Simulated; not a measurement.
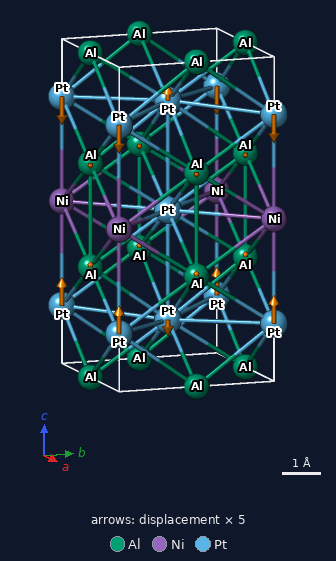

A relaxation of a crystal of Al$_{6}$NiPt$_{5}$ (a generated structure, set up in P4/mmm). The starting structure is drawn; orange arrows show the displacements (the part carried along by the change of the cell is left out), 5 times their true length.

Style: ball-and-stick. Shown: the cell of the calculation, slightly off an axis.

These are results of DFT PBE, scalar-relativistic, plane waves, PAW, not measurements. Settings: plane-wave cutoff 420 eV; k-point mesh 8 × 8 × 4; occupations gaussian; smearing width 0.1 eV; no spin polarisation; cell and atoms relaxed; force threshold 0.01 eV/Å; at most 80 steps.

Q: What did the optimiser do to the structure, and how much energy did it gain?

A: The largest moves relative to the cell, 0.16 Å, are those of Pt atoms. Largest moves by element: Pt 0.16 Å, Al 0.03 Å. Ni stays in place. The volume changes by +0.6 %, with a = b 4.420 → 4.187 Å (−5.3 %), c 8.832 → 9.903 Å (+12.1 %). Some distances before and after: Pt–Pt 3.143 → 3.841 Å, Pt–Pt 2.986 → 3.440 Å, Al–Al 2.824 → 3.102 Å, Ni–Pt 2.845 → 3.031 Å. The space group stays P4/mmm (No. 123). After 9 accepted moves (12 points after the start) the energy has fallen by 0.125 eV per cell of the calculation. Largest force component: 0.16 eV/Å at the start, 0.0018 eV/Å at the end. The pressure goes from 0.09 to 0.00 GPa. The line search rejected the trial step at point 5 of the run, counted from 0. At 2 points the geometry stayed and the basis and grid were re-selected for the new cell (energy shift of 12.5 meV per cell of the calculation at most each time).

Limits of the set-up: an element that often carries a moment was run without spin polarisation.

Run time: the PBE cell relaxation behind this (12 atoms in its input) took 2.5 min (wall time) on 4 threads of Arm Neoverse V2, with a peak memory of 0.88 GiB. Launch command: `dft run input.yaml --threads 4 --pin off --max-ram 8192MiB --backend cpu --events-out ev --progress --plain --runs-dir out`. The host was shared with other jobs. The program was a development build.
